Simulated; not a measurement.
**The F-CC-F chair bilayer (AA) between two gates**

Aim: charge, voltage and capacitance of the F-CC-F chair bilayer (AA) in a field-effect set-up.

Main program and level: unnamed code; plane-wave DFT, PBE-D3(BJ), built-in PAW.

## 1. Set-up

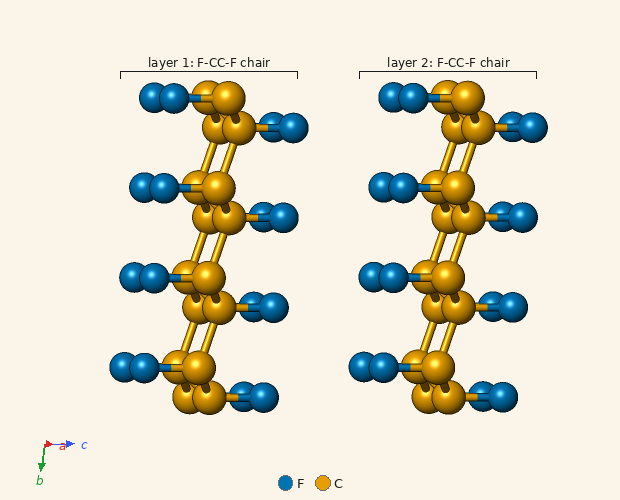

Start, viewed from the side, with the c axis across the page; fluorine blue, carbon orange. 2×4×1 cells are drawn.

The cell holds 8 atoms: 4 F and 4 C. Cell: a = 2.508 Å, b = 2.508 Å, c = 49.033 Å, α = 90.0°, β = 90.0°, γ = 120.0°. Regions: layer 1: F-CC-F chair, 4 atoms (2 F and 2 C); layer 2: F-CC-F chair, 4 atoms (2 F and 2 C). Vacuum lies along c.

## 2. Relaxation

The starting cell is a guess, so the in-plane lattice and the atoms are relaxed first, with the slab cut off from its images along the normal.

input.yaml

```yaml
crystal:
  lattice:
    - [2.508, 0.0, 0.0]
    - [-1.254, 2.1719917127, 0.0]
    - [0.0, 0.0, 49.0333333347]
  atoms:
    - { symbol: F, position: [0.6666666667, 0.3333333333, 0.407885792] }
    - { symbol: C, position: [0.6666666667, 0.3333333333, 0.4350101972] }
    - { symbol: C, position: [0.3333333333, 0.6666666667, 0.4453433039] }
    - { symbol: F, position: [0.3333333333, 0.6666666667, 0.4724677091] }
    - { symbol: F, position: [0.6666666667, 0.3333333333, 0.5275322909] }
    - { symbol: C, position: [0.6666666667, 0.3333333333, 0.5546566961] }
    - { symbol: C, position: [0.3333333333, 0.6666666667, 0.5649898028] }
    - { symbol: F, position: [0.3333333333, 0.6666666667, 0.592114208] }
  periodic: [true, true, false]
kpoints:
  mp_grid: { grid: [18, 18, 1] }
hamiltonian:
  xc: pbe
  dispersion: d3bj
scf:
  occupations: { method: fermi_dirac, width: 0.05 }
  convergence: { dr2_threshold: 1.0e-09 }
relax:
  f_tol: 0.004
  max_steps: 90
  cell: {}
output:
  write_potential: true
  write_density: true
  volumetric_format: npy
```

Launch:

```sh
$ dft run input.yaml --threads 4 --pin off --max-ram 6144MiB --backend cpu --events-out ev --progress --plain --runs-dir out
```

Numbers of over 12 decimals in the logs are rounded to 6 here.

What it wrote:

```text
Warning: relax.cell: scf.convergence.dr2_threshold = 1e-9 eV is looser than the 2.20831122508e-10 eV advised for a relaxation that steers and ends on the stress (1e-10 eV for each atom of the cell: 8, times the square of relax.cell.stress_2d_tol = 0.05 N/m over 19.0 Å (the atoms' height at the walk's start and 5 Å past either face), 2.627e-2 GPa, over a crystal's default 0.05). What an SCF threshold leaves in a stress goes as its square root, and in the free energy as the threshold itself, and one threshold admits the most on a small cell: [figures from the program's tests cut] Set scf.convergence.dr2_threshold to 2.20831122508e-10 eV or tighter. [rest of the remark cut]
Engine: dft, x86_64-unknown-linux-gnu
Pseudopotentials: kind: paw
Pseudopotential: F, paw, valence charge 7, recommended cutoff 420 eV (normal), F.paw
Pseudopotential: C, paw, valence charge 4, recommended cutoff 420 eV (normal), C.paw
Functional definition: PBE
  parameter kappa = 0.804
  parameter beta = 0.066725
  exchange = pbe_x(kappa = kappa, mu = beta*pi^2/3)
  correlation = pbe_c(beta = beta)
Crystal: 8 atoms, lattice volume = 267.102 Å³
Basis set: ecut = 420 eV, 5233 PW (Γ), exchange–correlation on 36×36×720 points (8 copies of the dense FFT grid, shifted against one another)
Bands: 30, of which v1, the nominal top of the filled ones, is band 22 counted from 1 (21 counted from 0)
Symmetry: 12 space group operations
Space group: P-3m1 (ITA 164), of the structure as read, at distance tolerance 6.4e-5 Å
k-points: 37 of 324
Non-local potential: F, projectors of the file, l = 0: 2, l = 1: 2, l = 2: 1
Non-local potential: C, projectors of the file, l = 0: 2, l = 1: 2, l = 2: 1
PAW form: soft (Blöchl's): semilocal exchange-correlation on the pseudo side does not see the compensation charge
PAW one-centre angular grid: F, 110 points (default); XC on 64 Gauss nodes
PAW one-centre angular grid: C, 110 points (default); XC on 64 Gauss nodes
Initial density: superposition of atomic densities (neutral atoms: chi_scale 0, normalization atom), corrected by the library's trained network
Initial wavefunctions: pseudopotential atomic-orbital guess
Functional: x = pbe(κ = 0.804, μ = 0.219515), c = pbe(β = 0.066725)
SCF iter   1: F=—  HF=-4232.880033 eV  |F-HF|=—  |Δ(HF+E_count)|=         —  Δρ=4.64e-3  dr2=2.27e-2  ethr=1.77e-3  ⟨swp⟩=12.8  Hψ=8721  notcnv=0  defer=37
preconditioner: auto → Resta (q_TF=auto, 2.020 Å⁻¹)  ε∞=1.6  [insulator: Δε(μ)=3.167 eV  Ē_g=19.320 eV  σ=0.050 eV  W_gap=1.00  n_scr=30 (ndim 8)  ℏωp=15.1 eV  f_vac=0.760  D(μ)=0.00/eV (n_scr^D=0)  ε∞_Penn≈1.6  vacuum switching on, ρ_ref=2.7e-2 e/Å³]
SCF iter   2: F=—  HF=-4232.878168 eV  |F-HF|=—  |Δ(HF+E_count)|=   1.86e-3  Δρ=2.20e-3  dr2=5.09e-3  ethr=5.15e-5  ⟨swp⟩=4.3  Hψ=3098  notcnv=0  defer=111
SCF iter   3: F=—  HF=-4232.878688 eV  |F-HF|=—  |Δ(HF+E_count)|=   5.19e-4  Δρ=8.22e-4  dr2=1.10e-3  ethr=1.16e-5  ⟨swp⟩=2.9  Hψ=2201  notcnv=0  defer=110
SCF iter   4: F=—  HF=-4232.879097 eV  |F-HF|=—  |Δ(HF+E_count)|=   4.09e-4  Δρ=9.05e-5  dr2=1.20e-5  ethr=2.50e-6  ⟨swp⟩=4.2  Hψ=2569  notcnv=0  defer=110
SCF iter   5: F=—  HF=-4232.879130 eV  |F-HF|=—  |Δ(HF+E_count)|=   3.26e-5  Δρ=5.71e-5  dr2=9.34e-6  ethr=2.73e-8  ⟨swp⟩=3.6  Hψ=2821  notcnv=0  defer=116
SCF iter   6: F=—  HF=-4232.879134 eV  |F-HF|=—  |Δ(HF+E_count)|=   4.06e-6  Δρ=1.66e-5  dr2=5.57e-7  ethr=2.12e-8  ⟨swp⟩=2.3  Hψ=1624  notcnv=0  defer=116
SCF iter   7: F=—  HF=-4232.879075 eV  |F-HF|=—  |Δ(HF+E_count)|=   5.93e-5  Δρ=5.52e-6  dr2=3.78e-8  ethr=1.27e-9  ⟨swp⟩=3.6  Hψ=2271  notcnv=0  defer=116
SCF iter   8: F=—  HF=-4232.879075 eV  |F-HF|=—  |Δ(HF+E_count)|=   1.01e-7  Δρ=1.35e-6  dr2=4.11e-9  ethr=8.58e-11  ⟨swp⟩=3.1  Hψ=2235  notcnv=0  defer=116
SCF iter   9: F=-4232.879075 eV  HF=-4232.879075 eV  |F-HF|=4.00e-11  |Δ(HF+E_count)|=  9.23e-10  Δρ=4.76e-7  dr2=2.61e-10  ethr=2.27e-12  ⟨swp⟩=11.2  Hψ=8463  notcnv=0
SCF 1 converged in 9 iterations: F = -4232.879075 eV  dr2 = 2.61e-10
  greatest PAW one-centre occupation: 0.935 electrons in one spin orbital (limit 2), on the F atom at site 4 (counted from 0), in its partial waves of l = 0
relax step   1: F+E_penalty+E_count = -4232.87907474 eV  Δ(F+E_penalty+E_count) = +0.000e0 eV  max|allowed force component| = 1.755e0 eV/Å  Δτ_max = 0.0000 Å  P = +22.242 N/m  Ω = 267.102 Å³  fix = [c, alpha, beta]  reactions: c +0.000 N/m  (9 SCF iters, accepted)
Crystal: 8 atoms, lattice volume = 279.014 Å³
Basis set: ecut = 420 eV, 5593 PW (Γ), exchange–correlation on 36×36×720 points (8 copies of the dense FFT grid, shifted against one another)
Initial density: handed on by an earlier stage of this run
Initial wavefunctions: those handed on with the density
iter 1 solved again at ethr=1.89e-4 eV; its pass at ethr=3.10e-3 eV (dr2=8.32e-2 eV) is discarded
SCF iter   1: F=—  HF=-4233.192654 eV  |F-HF|=—  |Δ(HF+E_count)|=         —  Δρ=6.70e-3  dr2=8.41e-2  ethr=1.89e-4  ⟨swp⟩=3.9  Hψ=7816  notcnv=0  defer=10
preconditioner: auto → Resta (q_TF=auto, 2.005 Å⁻¹)  ε∞=1.6  [insulator: Δε(μ)=3.067 eV  Ē_g=18.832 eV  σ=0.050 eV  W_gap=1.00  n_scr=30 (ndim 8)  ℏωp=14.7 eV  f_vac=0.762  D(μ)=0.00/eV (n_scr^D=0)  ε∞_Penn≈1.6  vacuum switching on, ρ_ref=2.6e-2 e/Å³]
SCF iter   2: F=—  HF=-4233.169425 eV  |F-HF|=—  |Δ(HF+E_count)|=   2.32e-2  Δρ=2.91e-3  dr2=9.35e-3  ethr=1.89e-4  ⟨swp⟩=4.6  Hψ=2312  notcnv=0  defer=14
SCF iter   3: F=—  HF=-4233.169166 eV  |F-HF|=—  |Δ(HF+E_count)|=   2.59e-4  Δρ=1.16e-3  dr2=1.71e-3  ethr=2.13e-5  ⟨swp⟩=2.8  Hψ=2607  notcnv=0  defer=19
SCF iter   4: F=—  HF=-4233.168949 eV  |F-HF|=—  |Δ(HF+E_count)|=   2.17e-4  Δρ=3.55e-4  dr2=1.52e-4  ethr=3.88e-6  ⟨swp⟩=3.1  Hψ=2205  notcnv=0  defer=21
SCF iter   5: F=—  HF=-4233.169012 eV  |F-HF|=—  |Δ(HF+E_count)|=   6.26e-5  Δρ=9.06e-5  dr2=1.99e-5  ethr=3.45e-7  ⟨swp⟩=3.1  Hψ=2362  notcnv=0  defer=22
SCF iter   6: F=—  HF=-4233.169036 eV  |F-HF|=—  |Δ(HF+E_count)|=   2.41e-5  Δρ=3.62e-5  dr2=3.29e-6  ethr=4.53e-8  ⟨swp⟩=3.2  Hψ=2170  notcnv=0  defer=22
SCF iter   7: F=—  HF=-4233.168976 eV  |F-HF|=—  |Δ(HF+E_count)|=   6.02e-5  Δρ=1.03e-5  dr2=1.61e-7  ethr=7.47e-9  ⟨swp⟩=2.9  Hψ=2025  notcnv=0  defer=22
SCF iter   8: F=—  HF=-4233.168976 eV  |F-HF|=—  |Δ(HF+E_count)|=   1.63e-7  Δρ=3.59e-6  dr2=1.34e-8  ethr=3.66e-10  ⟨swp⟩=3.1  Hψ=2351  notcnv=0  defer=23
SCF iter   9: F=-4233.168976 eV  HF=-4233.168976 eV  |F-HF|=2.15e-10  |Δ(HF+E_count)|=   1.67e-8  Δρ=5.30e-7  dr2=3.47e-10  ethr=2.27e-12  ⟨swp⟩=9.4  Hψ=9449  notcnv=0
SCF 2 converged in 9 iterations: F = -4233.168976 eV  dr2 = 3.47e-10
[...]
relax step   6: F+E_penalty+E_count = -4233.21339991 eV  Δ(F+E_penalty+E_count) = -1.124e-4 eV  max|allowed force component| = 3.261e-3 eV/Å  Δτ_max = 0.0003 Å  P = +0.011 N/m  Ω = 284.555 Å³  energy of the carried Pulay correction = -3.331e-2 eV  fix = [c, alpha, beta]  reactions: c +0.000 N/m  (6 SCF iters, accepted)
relax step   7: F+E_penalty+E_count = -4233.26614437 eV  Δ(F+E_penalty+E_count) = -5.274e-2 eV  max|allowed force component| = 9.237e-3 eV/Å  Δτ_max = 0.0000 Å  P = +1.913 N/m  Ω = 284.555 Å³  fix = [c, alpha, beta]  reactions: c +0.000 N/m  stress off target by 1.91e0 N/m on what of the cell is left free  SCF on the basis re-selected at this cell (its energy is not comparable with the rows above)  (7 SCF iters)
relax step   8: F+E_penalty+E_count = -4233.26521229 eV  Δ(F+E_penalty+E_count) = +9.321e-4 eV  max|allowed force component| = 4.287e-4 eV/Å  Δτ_max = 0.0013 Å  P = +0.226 N/m  Ω = 286.290 Å³  energy of the carried Pulay correction = -3.285e-3 eV  fix = [c, alpha, beta]  reactions: c +0.000 N/m  (8 SCF iters, accepted)
relax step   9: F+E_penalty+E_count = -4233.26479107 eV  Δ(F+E_penalty+E_count) = +4.212e-4 eV  max|allowed force component| = 1.077e-4 eV/Å  Δτ_max = 0.0005 Å  P = +0.003 N/m  Ω = 286.524 Å³  energy of the carried Pulay correction = -3.741e-3 eV  fix = [c, alpha, beta]  reactions: c +0.000 N/m  (7 SCF iters, accepted)
relax step  10: F+E_penalty+E_count = -4233.26867749 eV  Δ(F+E_penalty+E_count) = -3.886e-3 eV  max|allowed force component| = 5.586e-4 eV/Å  Δτ_max = 0.0000 Å  P = +0.056 N/m  Ω = 286.524 Å³  fix = [c, alpha, beta]  reactions: c +0.000 N/m  stress off target by 5.61e-2 N/m on what of the cell is left free  SCF on the basis re-selected at this cell (its energy is not comparable with the rows above)  (5 SCF iters)
relax step  11: F+E_penalty+E_count = -4233.26857220 eV  Δ(F+E_penalty+E_count) = +1.053e-4 eV  max|allowed force component| = 3.618e-5 eV/Å  Δτ_max = 0.0002 Å  P = +0.000 N/m  Ω = 286.583 Å³  energy of the carried Pulay correction = -1.074e-4 eV  fix = [c, alpha, beta]  reactions: c +0.000 N/m  (6 SCF iters, accepted)
iter 1 solved again at ethr=1.72e-7 eV; its pass at ethr=3.10e-3 eV (dr2=7.57e-5 eV) is discarded
SCF iter   1: F=—  HF=-4233.268638 eV  |F-HF|=—  |Δ(HF+E_count)|=         —  Δρ=1.96e-6  dr2=1.96e-9  ethr=1.72e-7  ⟨swp⟩=5.8  Hψ=13228  notcnv=0
eigensolver tolerance schedule: the retry pair's looser diagonalisation over-reported the residual by 38632.90 of it (diagonalisation noise at an unbounded share of the residual, at the tolerance the schedule requests for it); recorded, not acted on — ethr = c·dr2/N_el stays at c = 1.0e-1
preconditioner: auto → Resta (q_TF=auto, 1.996 Å⁻¹)  ε∞=1.6  [insulator: Δε(μ)=3.090 eV  Ē_g=18.420 eV  σ=0.050 eV  W_gap=1.00  n_scr=30 (ndim 8)  ℏωp=14.5 eV  f_vac=0.760  D(μ)=0.00/eV (n_scr^D=0)  ε∞_Penn≈1.6  vacuum switching on, ρ_ref=2.5e-2 e/Å³]
SCF iter   2: F=—  HF=-4233.268679 eV  |F-HF|=—  |Δ(HF+E_count)|=   4.15e-5  Δρ=7.39e-7  dr2=3.68e-10  ethr=2.27e-12  ⟨swp⟩=18.6  Hψ=13543  notcnv=0
SCF iter   3: F=-4233.268679 eV  HF=-4233.268679 eV  |F-HF|=1.80e-10  |Δ(HF+E_count)|=  3.63e-10  Δρ=3.75e-7  dr2=7.93e-11  ethr=1.00e-12  ⟨swp⟩=7.8  Hψ=7428  notcnv=0
SCF 12 converged in 3 iterations: F = -4233.268679 eV  dr2 = 7.93e-11
relax step  12: F+E_penalty+E_count = -4233.26867936 eV  Δ(F+E_penalty+E_count) = -1.072e-4 eV  max|allowed force component| = 6.711e-5 eV/Å  Δτ_max = 0.0000 Å  P = +0.001 N/m  Ω = 286.583 Å³  fix = [c, alpha, beta]  reactions: c +0.000 N/m  stress off target by 1.30e-3 N/m on what of the cell is left free  SCF on the basis re-selected at this cell (its energy is not comparable with the rows above)  (3 SCF iters)
basis re-selected at this cell: Δ(F+E_penalty+E_count) = -1.072e-4 eV, ΔP = +0.001 N/m vs the last step (what re-selecting the basis moved, of the pressure what is left beyond the Pulay correction that the steps carried, after the strain that the cell walked since its last selection, with what the two solves' SCF thresholds leave and, on support functions, any second-order correction that the steps lacked; it is no m [...]
WARN: The output density's exchange-correlation potential varies sharply where the density is thin. Do not read a vacuum level from v_tot or v_xc, or from such a field of the output density. On a cell that repeats whose density bears no net charge and no dipole along the vacuum's axis use v_es (v_loc + v_h of the components); under efield.dipole_correction with no amplitude use v_es + v_field, which holds any externa [...]
SCF converged after 3 iterations
Free energy (F): -4233.268679 eV
Harris-Foulkes:  -4233.268679 eV  (|F-HF|=1.80e-10)
Internal energy: -4233.268679 eV  (E = F + TS)
E sigma→0 (E₀):  -4233.268679 eV
Fermi energy:    -6.105242 eV
--- Per-component energies (eV) ---
  E_band       = -764.588976
  E_kinetic    = 1183.141642
  E_local      = -257546.565809  (includes V_loc(G=0)·N_el)
  E_nonlocal   = 399.047184
  E_hartree    = 128066.112100
  E_xc         = -508.206666
  E_vxc        = -643.418349  (∫ρ·V_xc dr)
  E_paw        = -1197.472534  (= ΣΔE_a)
  E_vpaw       = -289.025285  (= ΣTr[D̂ρ^β])
  E_aug_tail   = 0.008284  (compensation charges beyond the density's cutoff)
  E_ewald      = 125371.312274
  E_disp       = -0.645155  (pairwise vdW)
  E_smearing   = -0.000000  (= −TS)
  E_closure    = 0.000000  (closes the sum)
  Σ components = -4233.268679   (vs F -4233.268679, Δ=0.00e0)
--- Forces (eV/Å), atoms counted from 1 ---
  atom   1  F      0.00000000    -0.00000000     0.00004241
  atom   2  C      0.00000000     0.00000000    -0.00006711
  atom   3  C      0.00000000    -0.00000000     0.00005888
  atom   4  F      0.00000000     0.00000000    -0.00005983
  atom   5  F      0.00000000    -0.00000000     0.00005983
  atom   6  C     -0.00000000     0.00000000    -0.00005888
  atom   7  C      0.00000000    -0.00000000     0.00006711
  atom   8  F     -0.00000000     0.00000000    -0.00004241
  max |Σ_I F_I| component: 6.94e-17 eV/Å
--- 2D stress c σ (N/m, compression-positive) ---
        0.001299      -0.000000      -0.000000
       -0.000000       0.001299       0.000000
       -0.000000       0.000000       0.000000
  P = ½ c Tr σ = 0.0013 N/m
--- Band table (eV; the first three rows and the last of 37) ---
  k-point 0: bands = [... 18 lower, -7.6989, -7.6989, -7.6929, -7.6929, -4.6029, -4.3317, -0.2935, -0.2935, ... 4 higher]
  k-point 1: bands = [... 18 lower, -7.9193, -7.9124, -7.7769, -7.7698, -4.4246, -4.1515, -0.2774, -0.2699, ... 4 higher]
  k-point 2: bands = [... 18 lower, -8.4587, -8.4520, -7.9771, -7.9678, -4.0075, -3.7408, -0.2264 (-0.2264°), -0.1927 (-0.1927°), ... 4 higher]
  k-point 36: bands = [... 18 lower, -11.3289, -11.3289, -10.7333, -10.6639, 1.2291, 1.2291, 1.2861, 1.2861, ... 4 higher]
  ° read free of the cell's end (the report's vacuum.weakly_bound_levels)
--- Relaxed structure (9 steps of the walk, 9 accepted, 3 SCFs on fresh bases) ---
  F+E_penalty+E_count = -4233.26867936 eV   max|allowed force component| = 6.711e-5 eV/Å   (the final SCF, on the basis selected at the relaxed cell)
  cell:  # Å, volume = 286.5831 Å³
    - [2.597851, 0, 0]
    - [-1.298926, 2.249805, 0]
    - [0, 0, 49.0333333347]
  atoms:
    - { symbol: F, position: [0.666667, 0.333333, 0.406455] }
    - { symbol: C, position: [0.666667, 0.333333, 0.434425] }
    - { symbol: C, position: [0.333333, 0.666667, 0.444462] }
    - { symbol: F, position: [0.333333, 0.666667, 0.472426] }
    - { symbol: F, position: [0.666667, 0.333333, 0.527574] }
    - { symbol: C, position: [0.666667, 0.333333, 0.555538] }
    - { symbol: C, position: [0.333333, 0.666667, 0.565575] }
    - { symbol: F, position: [0.333333, 0.666667, 0.593545] }
```

Wall time 61 s (4 threads of Intel Xeon 6975P-C (Granite Rapids), shared host); peak memory 0.85 GiB.

Step by step:

| step | energy less that of the first step (eV) | largest force component (eV/Å) | volume (Å³) |
| --- | --- | --- | --- |
| 1 | 0.0000 | 1.7545 | 267.10 |
| 2 | -0.2899 | 0.8312 | 279.01 |
| 3 | -0.3344 | 0.1545 | 283.75 |
| 4 | -0.3335 | 0.0256 | 284.92 |
| 5 | -0.3342 | 0.0101 | 284.61 |
| 6 | -0.3343 | 0.0033 | 284.55 |
| 7* | -0.3871 | 0.0092 | 284.55 |
| 8 | -0.3861 | 0.0004 | 286.29 |
| 9 | -0.3857 | 0.0001 | 286.52 |
| 10* | -0.3896 | 0.0006 | 286.52 |
| 11 | -0.3895 | 0.0000 | 286.58 |
| 12* | -0.3896 | 0.0001 | 286.58 |

Relaxation steps marked * repeat the geometry before them on a plane-wave basis chosen anew for their cell, so energy and pressure can jump there.

Forces are held to the 12 operations that the run works with; a distortion that breaks them can't arise in this run.

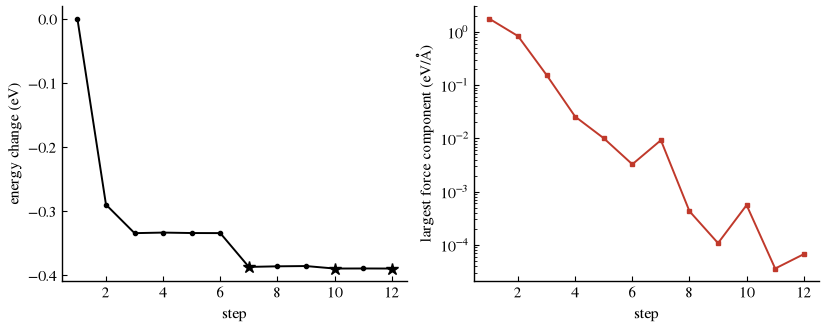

Energy and largest force along the relaxation. Stars mark steps on a basis chosen anew.

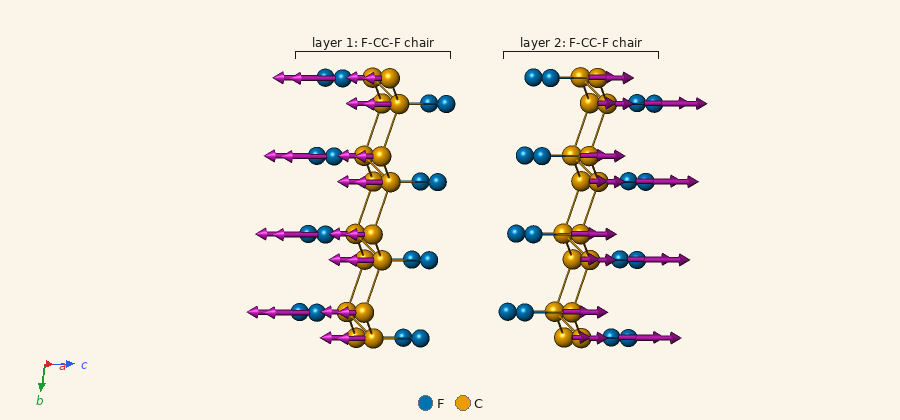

Displacements in the relaxation, exaggerated, measured against the changing cell; the longest in the cell stands for 0.07 Å. 2×4×1 cells are drawn.

| cell as run | before | after | change |
| --- | --- | --- | --- |
| a (Å) | 2.508 | 2.598 | +3.6 % |
| b (Å) | 2.508 | 2.598 | +3.6 % |

The atoms that moved most (Å, along periodic axes as changes of fractional coordinates times the final cell, across vacuum about the mean position):

| atom | dx | dy | dz | length |
| --- | --- | --- | --- | --- |
| F8 | 0.000 | 0.000 | 0.070 | 0.070 |
| F1 | 0.000 | 0.000 | -0.070 | 0.070 |
| C6 | 0.000 | 0.000 | 0.043 | 0.043 |
| C3 | 0.000 | 0.000 | -0.043 | 0.043 |
| C2 | 0.000 | 0.000 | -0.029 | 0.029 |
| C7 | 0.000 | 0.000 | 0.029 | 0.029 |

Final coordinates:

```cif
data_structure
_symmetry_space_group_name_H-M 'P 1'
_symmetry_Int_Tables_number 1
_cell_length_a 2.5979
_cell_length_b 2.5979
_cell_length_c 49.0333
_cell_angle_alpha 90.000
_cell_angle_beta 90.000
_cell_angle_gamma 120.000
_cell_volume 286.58
loop_
_atom_site_label
_atom_site_type_symbol
_atom_site_fract_x
_atom_site_fract_y
_atom_site_fract_z
_atom_site_occupancy
F1 F 0.66667 0.33333 0.40646 1
C2 C 0.66667 0.33333 0.43443 1
C3 C 0.33333 0.66667 0.44446 1
F4 F 0.33333 0.66667 0.47243 1
F5 F 0.66667 0.33333 0.52757 1
C6 C 0.66667 0.33333 0.55554 1
C7 C 0.33333 0.66667 0.56557 1
F8 F 0.33333 0.66667 0.59354 1
```

This step gave:

| Quantity | Value |
| --- | --- |
| gap on the k-mesh | 3.090 eV |

The lattice constant a goes from 2.508 to 2.598 Å.

(Part 1 of 4 ends here.)

[Logs are printed without paths, hosts, clocks, repeated set-up lines and the standing remarks that a program may print on its own settings, such as how far it seeks lower states.]

[Hosts, paths, dates, database ids (printed as entryN), source tags and the programs' standing remarks are cut or masked in the printed files.]

[Maps of the electrostatic potential energy from the program leave out the sawtooth potential of an applied field or a dipole correction, so their vacuum need not be flat; planar profiles and work functions include it.]
